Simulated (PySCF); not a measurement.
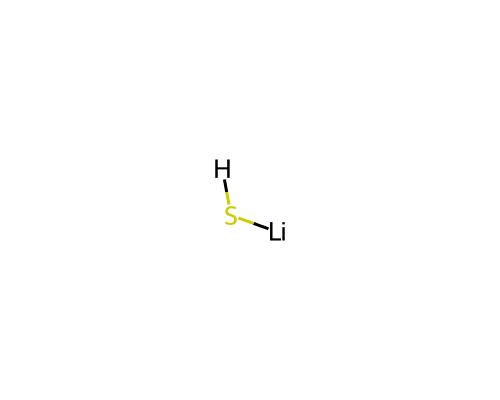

The picture comes from a calculation with PySCF.

Skeletal drawing of a molecule.

**Write the SMILES.**

[Li][SH]

**What is the molecular formula?**

HLiS.

**An optimisation with PBE0-D3(BJ)/def2-SVP gave a structure of which point group?**

Cs.

The PBE0-D3(BJ)/def2-SVP geometry optimisation behind this (3 atoms in its input) took 2 s of wall time on one thread (processor not recorded).
